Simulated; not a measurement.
CH$_{4}$BFSi (SMILES C[SiH]=BF)

Input

```
crystal:
  periodic: [false, false, false]
  atoms:
    - { symbol: C, position_ang: [0.15264, 1.12151, -0.48119] }
    - { symbol: Si, position_ang: [-0.43124, -0.34883, 0.57766] }
    - { symbol: B, position_ang: [-0.18133, -0.33422, 2.41076] }
    - { symbol: F, position_ang: [0.5512, -0.94425, 3.3155] }
    - { symbol: H, position_ang: [-0.60811, 1.89543, -0.53766] }
    - { symbol: H, position_ang: [0.38383, 0.80827, -1.49606] }
    - { symbol: H, position_ang: [1.0492, 1.57169, -0.06146] }
    - { symbol: H, position_ang: [-1.67195, -0.82302, -0.05263] }
basis:
  gaussian: { orbitals: def2-SVP }
hamiltonian:
  xc: b3lyp
  dispersion: d4
relax:
  f_tol: 0.015
  max_steps: 40
output:
  orbitals: {}
```

Launched as:

```sh
dft run input.yaml --threads 1 --pin off --max-ram 2048MiB --backend cpu --events-out ev --progress --plain --runs-dir out
```

The fields are those of the relaxed geometry.

These are results of an electronic-structure code, RKS B3LYP-D4/def2-SVP, not measurements.

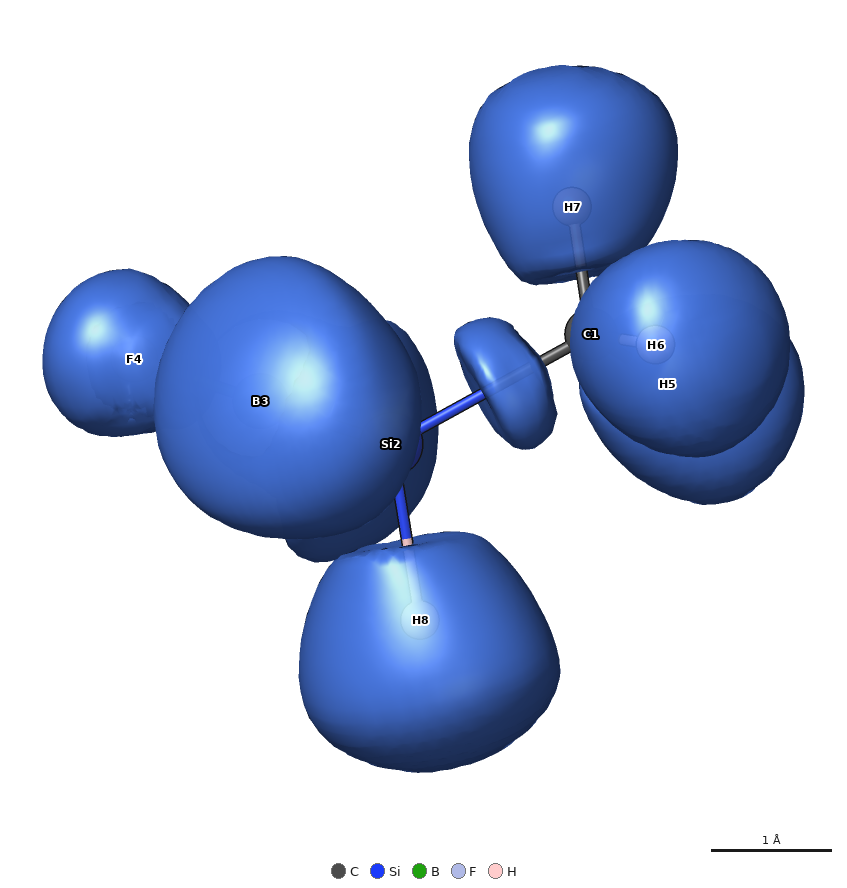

Figure 1. Isosurface of the electron localisation function at 0.8 (blue), seen at a tilt. Only the valence region is drawn (cores and ρ < 0.01 e/Å³ removed).

### Identify the bonds, lone pairs and shells in this picture.

The ELF exceeds this value in one region between bonded C–Si atoms (shared pairs), four regions around hydrogen nuclei, one region on F in which the atom's valence shell and bonds are merged and one joined region spread over several atoms (B, Si), in which their bonds and any lone pairs are merged. Profiles from the grid: B–F (1.28 Å): the ELF peaks at about 0.85 between the atoms, as expected for a polar covalent bond. C–Si (1.92 Å): the ELF peaks at about 0.95 between the atoms; a covalent bond.

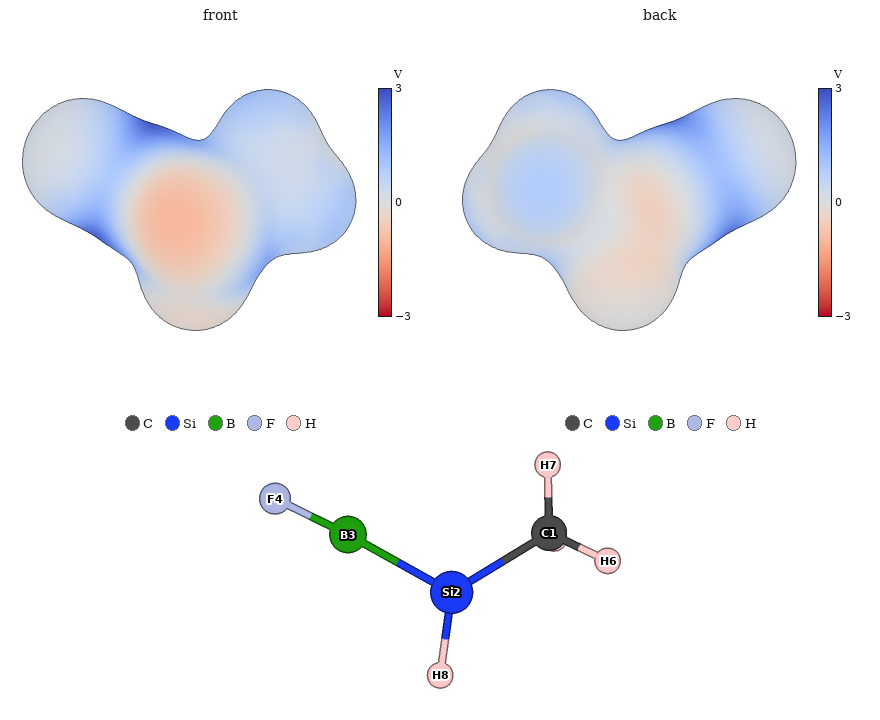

Figure 2. The electrostatic potential painted on the density surface at 0.004 e/bohr³, seen from the front and from behind; red is negative and blue positive. The bare structure is drawn below in the same view.

### Which sites attract a positive test charge, and which a negative one?

A positive charge is drawn to the negative regions and a negative charge to the positive ones. The most negative region (about −1.0 V, or −23 kcal/mol for a unit charge) lies over H8, the most positive (about +2.6 V, or +60 kcal/mol for a unit charge) over B3.

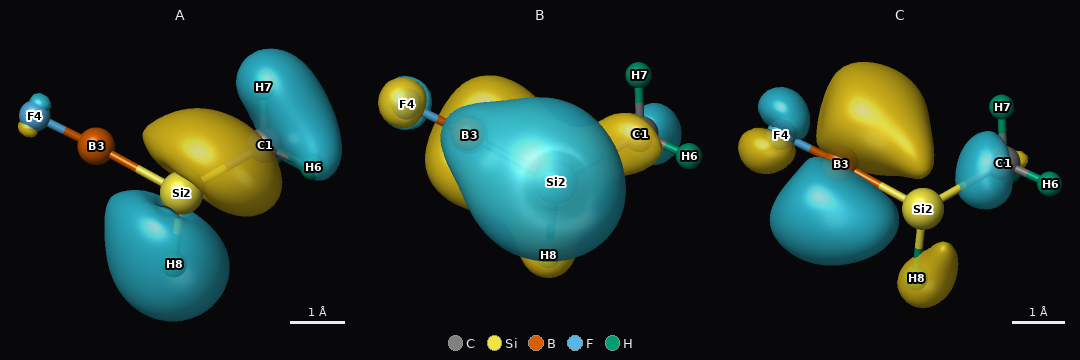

Figure 3. Three frontier orbitals at ±0.1 Å⁻³ᐟ² (yellow and cyan are the two phases), in no order.

### Which picture is the HOMO−1, the HOMO and the LUMO?

A is the HOMO−1 (−8.81 eV). Its weight (Hirshfeld) is mainly on Si2 (about 35 %), C1 (about 30 %), H8 (about 20 %) and H7 (about 5 %). B is the HOMO (−5.47 eV). By Hirshfeld shares it lies mainly on Si2 (about 55 %) and B3 (about 30 %); π-bonding across Si2–B3. C is the LUMO (−2.00 eV). Its weight (Hirshfeld) is mainly on B3 (about 60 %), Si2 (about 20 %) and F4 (about 10 %).

### What is the HOMO–LUMO gap?

3.47 eV between the orbital energies.

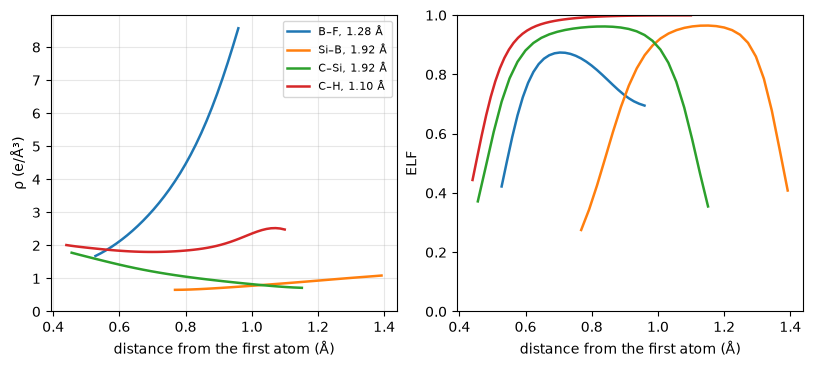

Figure 4. Electron density and electron localisation function along straight lines between neighbouring atoms. The curves leave out the atomic cores.

### What can be read from the curves?

B–F (1.28 Å): ρ is about 2.4 e/Å³ halfway; the ELF peaks at about 0.85 between the atoms; a shared but strongly polarised pair.
Si–B (1.92 Å): ρ is about 0.75 e/Å³ halfway; the ELF peaks at about 0.95 between the atoms, as expected for a covalent bond.
C–Si (1.92 Å): ρ is about 0.87 e/Å³ halfway; the ELF peaks at about 0.95 between the atoms; localised, covalent bonding.
C–H (1.10 Å): the density is about 1.9 e/Å³ at the midpoint; the ELF climbs to about 1 towards the hydrogen, as it does in any bond to H (an ordinary covalent bond to hydrogen).

Time and hardware: the B3LYP-D4/def2-SVP relaxation behind this (8 atoms in its input) took 44 s of wall time on one thread of Arm Neoverse N1, with a peak memory of 0.15 GiB. The host was shared, so the time is rough. The program was a development build.
